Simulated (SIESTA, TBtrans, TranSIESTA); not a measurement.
# Transport through two Pd(111) faces with their outer planes 4.3 Å apart, part 2 of 5

Wanted: T(E) and the current-voltage curve of two Pd(111) faces with their outer planes 4.3 Å apart. The current runs along the third cell vector; the first and last atoms are layers of the leads.

SIESTA 5.4.2, TranSIESTA 5.4.2 and TBtrans 5.4.2; PBE, numerical atomic orbitals (SZP), PseudoDojo norm-conserving files converted to PSML; Green functions with half-infinite leads (the session's first sound run).

So far. Step 2 (One principal layer of the lead): SIESTA lists orbital radii in bohr. The longest on the lead's atoms, 7.50 bohr, is 3.97 Å, so two such orbitals overlap up to 7.94 Å; the nearest atoms of layers two apart are 9.24 Å apart. The projectors of the pseudopotentials let the Hamiltonian reach a little farther than the overlap. Step 3 (The junction at zero bias, case first run): The open region is not held to a fixed charge; it ends 2.2e-4 electron under neutrality, which is small.

In doubt: a PseudoDojo file used here is known to give poor structures and forces, which bears on pressures, cells, forces and phonons.

## Step 4: Transmission at zero bias, case first run

This step: PBE, numerical atomic orbitals (SZP), PseudoDojo norm-conserving files converted to PSML; open system by non-equilibrium Green functions (TBtrans 5.4.2).

With the Hamiltonian fixed, the transmission follows on an energy grid along the real axis; no further self-consistency is needed.

TBT.fdf

```
TS.Voltage 0 eV
%block TBT.k
  18 0 0 0.0
  0 18 0 0.0
  0 0 1 0.0
%endblock TBT.k
%block TBT.Contour.line
  from -1.02 eV to 1.02 eV
  delta 0.04 eV
  method mid-rule
%endblock TBT.Contour.line
TBT.T.Bulk true
TBT.DOS.Gf true
TBT.T.Eig 0
TBT.Elecs.Eta 0.0001 eV
%include DEV.fdf
```

Command:

```console
$ OMP_NUM_THREADS=1 mpirun -n 4 tbtrans TBT.fdf > main.tbt0.out
```

The program printed:

```text
[set-up: chosen lines alone; mixer, timer, moment and ruler lines and repeats of a warning are left out throughout]
                           *  WELCOME TO TBtrans  *
reinit: Reading from file TBT.fdf
reinit: System Label: DEV
tbt: Number of transport k-points = 164
tbt: Electronic temperature (reference)             =  300.0000 K
tbt: No applied bias
tbt:           >> Electrodes <<
tbt: >> Left
tbt:   Chemical shift                               =    0.000000 eV
tbt:   Electronic temperature                       =  300.000000 K
tbt:   Electrode self-energy imaginary Eta          =  0.1000E-03 eV
tbt: >> Right
tbt:   Chemical shift                               =    0.000000 eV
tbt:   Electronic temperature                       =  300.000000 K
tbt:   Electrode self-energy imaginary Eta          =  0.1000E-03 eV
ts:              >> TBtrans contour <<
 Left principal cell is perfect!
 Right principal cell is perfect!
Region (6): [A]-device
  [ 4 -- 9 ]
  [ 1 -- 3 ]
  [ 4 -- 6 ]
  [ 10 -- 12 ]
  [ 7 -- 9 ]
Region (4): [TRI] device region
tbt: [memory] sum of electrode and sparse: 2.813 MB
tbt: Estimated file size of DEV.TBT.nc: 5.082 MB
[...]
Currents (ensure entire Fermi function window):
Left -> Right, V [V] / I [A]:  0.00000     V /  0.00000     A
Left -> Right, V [V] / P [W]:  0.00000     V /  0.00000     W
```

Wall time 20 s (4 MPI ranks of Arm Neoverse V1, shared host); peak memory 0.17 GiB.

Numbers from this step:

```
transmission at the Fermi level : 0.1324
open channels of the lead       : 1.371
conductance                     : 0.1339 G₀
conductance per area            : 1.54e14 S/m²
```

One spin. Table of transmission by energy, zero at the Fermi level:

```
energy (eV)  transmission
     -1.000         0.174
     -0.920         0.147
     -0.800         0.234
     -0.720         0.207
     -0.640         0.225
     -0.600         0.221
     -0.520         0.187
     -0.440         0.194
     -0.400         0.177
     -0.320         0.184
     -0.240         0.206
     -0.200         0.176
     -0.120         0.166
      0.000         0.132
      0.120         0.109
      0.200         0.105
      0.320         0.104
      0.400         0.106
      0.480         0.107
      0.600         0.110
      0.720         0.116
      0.800         0.121
      0.880         0.126
      1.000         0.132
```

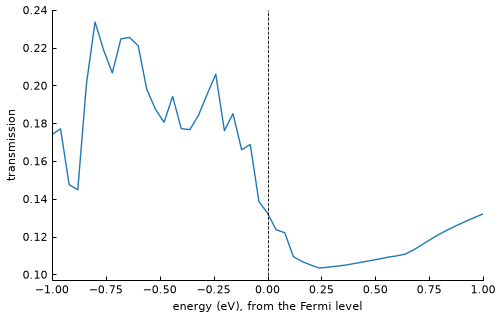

Transmission against energy.

At the mean Fermi level; k in fractions of b1, b2. Transmission by k, the first 40 of 164 rows:

```
      k1         k2    weight        t
 -0.4444  -2.27e-17  0.006173  0.04411
 -0.3889  -1.99e-17  0.006173  9.44e-4
 -0.3333   3.09e-18  0.006173  0.06225
 -0.2778  -1.42e-17  0.006173     0.18
 -0.2222  -1.14e-17  0.006173    0.263
 -0.1667   1.55e-18  0.006173   0.3564
 -0.1111  -5.68e-18  0.006173   0.4663
-0.05556  -2.84e-18  0.006173   0.5998
       0          0  0.003086   0.4246
     0.5   2.56e-17  0.003086  0.04287
 -0.4444    0.05556  0.006173  0.02595
 -0.3889    0.05556  0.006173    0.117
 -0.3333    0.05556  0.006173  0.01157
 -0.2778    0.05556  0.006173   0.1525
 -0.2222    0.05556  0.006173   0.2154
 -0.1667    0.05556  0.006173   0.2842
 -0.1111    0.05556  0.006173   0.3675
-0.05556    0.05556  0.006173   0.4875
       0    0.05556  0.006173   0.5998
 0.05556    0.05556  0.006173   0.5999
  0.1111    0.05556  0.006173   0.4875
  0.1667    0.05556  0.006173   0.3675
  0.2222    0.05556  0.006173   0.2842
  0.2778    0.05556  0.006173   0.2154
  0.3333    0.05556  0.006173   0.1525
  0.3889    0.05556  0.006173  0.01159
  0.4444    0.05556  0.006173   0.1168
     0.5    0.05556  0.006173  0.02592
 -0.4444     0.1111  0.006173  0.01056
 -0.3889     0.1111  0.006173  0.04804
 -0.3333     0.1111  0.006173   0.1658
 -0.2778     0.1111  0.006173  0.02203
 -0.2222     0.1111  0.006173   0.1384
 -0.1667     0.1111  0.006173   0.2168
 -0.1111     0.1111  0.006173   0.2821
-0.05556     0.1111  0.006173   0.3675
       0     0.1111  0.006173   0.4663
 0.05556     0.1111  0.006173   0.4875
  0.1111     0.1111  0.006173   0.4663
  0.1667     0.1111  0.006173   0.3675
```

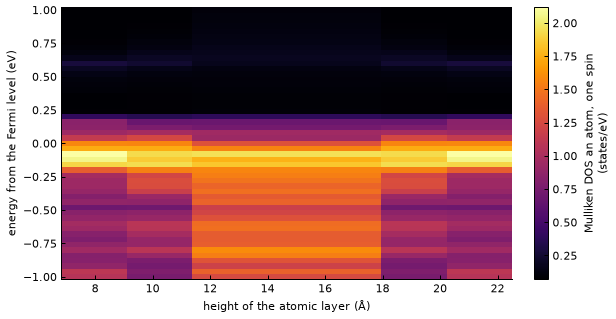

Mulliken DOS an atom, one spin over height of the atomic layer and energy from the Fermi level.

One spin. Table of open channels of the lead by energy, zero at the Fermi level:

```
energy (eV)  open channels of the lead
     -1.000                       1.94
     -0.880                       1.81
     -0.760                       1.83
     -0.640                       1.91
     -0.520                       1.79
     -0.400                       1.91
     -0.280                       1.83
     -0.160                       2.05
     -0.040                       1.56
      0.000                       1.37
      0.040                       1.09
      0.160                      0.891
      0.280                      0.447
      0.400                      0.484
      0.520                      0.521
      0.640                      0.521
      0.760                      0.521
      0.880                      0.521
      1.000                      0.521
```

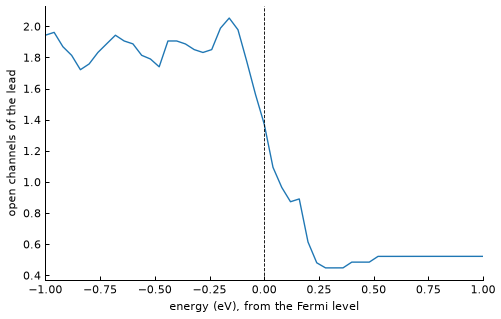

Open channels of the lead against energy.

One spin; device region. Density of states, device against energy, zero at the Fermi level; read off at these points:

```
energy (eV)  density of states, device (states/eV)
     -1.000                                   6.13
     -0.960                                   6.56
     -0.880                                   5.82
     -0.800                                   7.26
     -0.760                                   6.30
     -0.640                                   6.94
     -0.520                                   5.83
     -0.400                                   6.17
     -0.280                                   7.38
     -0.160                                   11.4
     -0.080                                   12.1
     -0.040                                   10.1
      0.000                                   8.90
      0.040                                   6.61
      0.160                                   4.40
      0.280                                  0.491
      0.400                                  0.581
      0.520                                  0.773
      0.640                                   1.09
      0.760                                  0.679
      0.880                                  0.546
      1.000                                  0.499
```

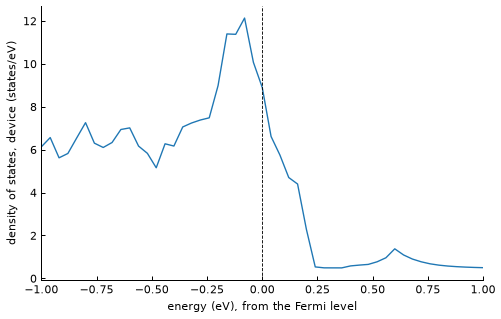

Density of states, device against energy.

The conductance is 0.134 G0. By hand: With G0 = 2e²/h = 77.48 µS, G = 0.134 × 77.48 µS = 10.4 µS, a resistance of 96.4 kΩ a cell. Per area that is a resistance of 0.00648 Ω µm², or 5.84 fΩ m² once the contact resistance of the lead's 1.354 channels (thermal mean) is taken off.

[end of part 2 of 5]

[Logs are printed without paths, hosts, clocks, repeated set-up lines and the standing remarks that a program may print on its own settings, such as how far it seeks lower states.]

[Hosts, paths, dates, database ids (printed as entryN), source tags and the programs' standing remarks are cut or masked in the printed files.]

[The hand estimate by Mott's formula is printed only where it lies within 25 % of the full integral.]
